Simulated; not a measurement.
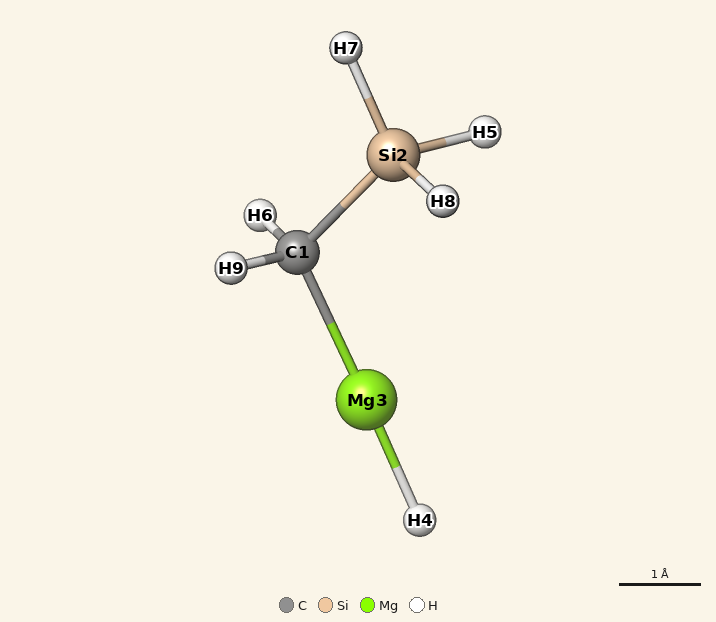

Numbered structure. Computed geometry: PBE-D4/def2-SVP optimisation. No frequency run is at hand to confirm it as a minimum.

Which atoms are bonded, and how long are the bonds?

```
  bond  length (Å)
C1–Si2       1.873
C1–Mg3       2.110
 C1–H6       1.114
 C1–H9       1.114
Si2–H5       1.513
Si2–H7       1.512
Si2–H8       1.512
Mg3–H4       1.711
```

The calculation behind this (9 atoms in its input) took 57 s of wall time on 2 threads of Arm Neoverse V1. The host was shared, and the program was a development build.
